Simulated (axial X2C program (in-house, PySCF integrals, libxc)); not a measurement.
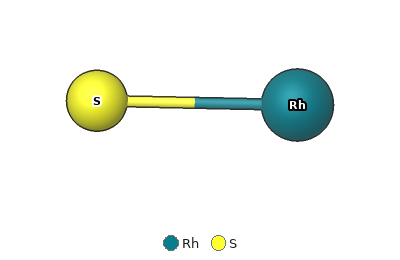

Fig. 1: The molecule at the reference distance of 2.116 Å.

**Relativistic diatomic calculation for RhS⁺**

RhS⁺, single determinant with M_S = 2 and |Λ| = 2. Computed at this level: HF, spin-free X2C-1e, Rh dyall-cv3z, S dyall-av3z (cores contracted) (axial X2C program (in-house, PySCF integrals, libxc)).

**Summary**

- outcome: converged
- largest ⟨S²⟩ along the curve: 6.03
- hardware: 1 thread of Arm Neoverse V2, 24 GiB of memory available, shared host
- wall time: 1.8 s

**Remarks**

Hartree–Fock lacks correlation, so it usually binds too weakly. Limits: 5 of the 10 points asked for were kept.

**Input**
```
{"zs": [45, 16], "q": 1, "bas": ["dyall-cv3z", "dyall-av3z"], "levels": ["PBE0", "HF", "r2SCAN0"], "cc": true, "r0": 2.04, "thr": -2.0, "nmax": 90, "npts": 10, "nst": 2, "ntry": 6}
```

The line is the task of a batch: nuclear charges, charge, bases, the levels to run, a first guess of the distance and further settings. This report covers HF without spin-orbit coupling. The log is that of the reference distance 2.116 Å.

Launched within a batch (the task file carries these settings):
```bash
python <driver script> task.json out
```

**The program's output**
```
spin-free X2C-1e  HF
basis functions 212  fitting functions 988  grid points 5081
iter        total energy     max residual
   1      -5179.577790365     3.05e-01
   2      -5179.612004681     1.21e-02
   3      -5179.619090954     9.49e-03
   4      -5179.624168364     7.70e-03
   5      -5179.627524597     4.95e-03
   6      -5179.629069313     2.29e-03
   7      -5179.629456590     1.44e-03
   8      -5179.629539878     9.32e-04
   9      -5179.629565932     4.71e-04
  10      -5179.629574038     2.38e-04
  11      -5179.629575948     1.16e-04
  12      -5179.629576479     4.60e-05
  13      -5179.629576545     1.25e-05
  14      -5179.629576552     4.61e-06
  15      -5179.629576554     1.62e-06
converged
one-electron -7490.33279264  Coulomb 2293.30465195  exact exchange -162.66173448  xc functional 0.00000000  nuclear repulsion 180.06029861
correlated 14  virtual 280  natural virtual 90  E(MP2) -0.404740989  MP2 remainder -0.032336308
iter   CCSD correlation   residual
   1     -0.369789966   1.44e-01
   2     -0.379502133   7.42e-02
   3     -0.385127541   4.54e-02
   4     -0.387414260   2.76e-02
   5     -0.388816241   1.32e-02
   6     -0.388953129   4.22e-03
   7     -0.388997951   1.58e-03
   8     -0.389010836   6.49e-04
   9     -0.388999548   2.86e-04
  10     -0.389004150   1.15e-04
  11     -0.389001732   6.28e-05
  12     -0.389002650   3.74e-05
  13     -0.389002424   2.11e-05
  14     -0.389002072   9.91e-06
  15     -0.389001979   4.33e-06
  16     -0.389001899   2.01e-06
  17     -0.389001854   9.16e-07
  18     -0.389001838   4.84e-07
(T) -0.0180756829895987  T1 0.0678  D1 0.1634  max T2 0.093
```

**The points of the curve**

```
R (Å)   E (hartree)  dipole (D; origin at the first atom, positive when the second is positive)  highest filled (eV)  lowest empty (eV)
1.989  −5179.608032                                                                        0.59               −16.47              −5.55
2.053  −5179.620450                                                                        0.83               −16.55              −5.56
2.116  −5179.629577                                                                        1.09               −16.62              −5.56
2.190  −5179.637043                                                                        1.38               −16.70              −5.54
2.264  −5179.641929                                                                        1.65               −16.76              −5.52
```

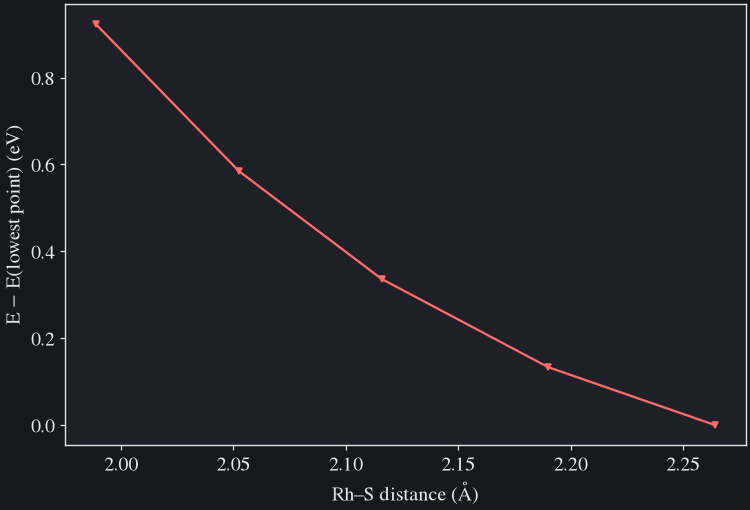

Fig. 2: Energy at 5 bond lengths, for one set of occupations held fixed; the line joins the points. The lowest point is at 2.26 Å, the end of the range, so no minimum is bracketed. The lowest point lies 0.85 eV below Rh⁺ + S.

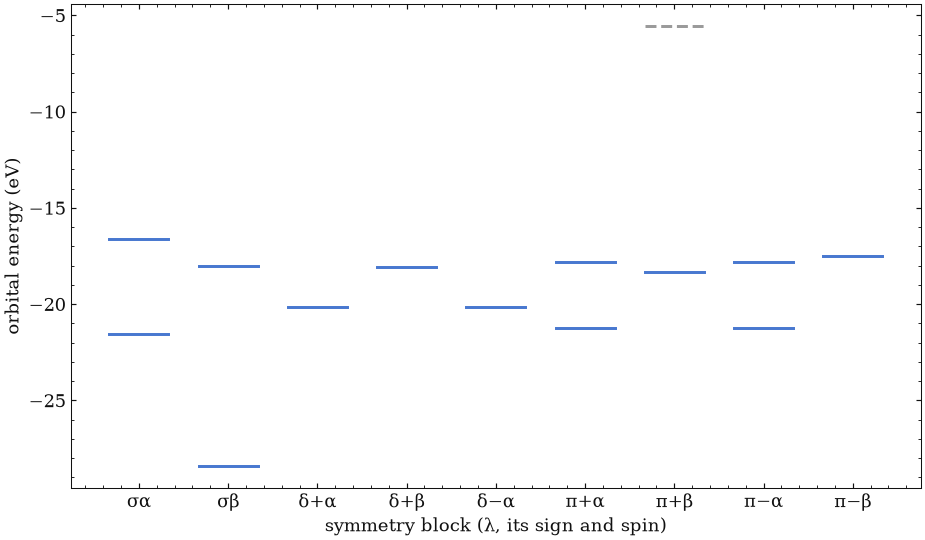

Fig. 3: Orbital energies near the frontier at 2.12 Å, filled (solid) and empty (dashed); a label such as π−α means λ = −1 and α spin. The highest filled orbital (σα; 58 % S p, 22 % Rh d) lies at −16.62 eV, the lowest empty one (π+β; 70 % S p, 17 % Rh p) at −5.56 eV.
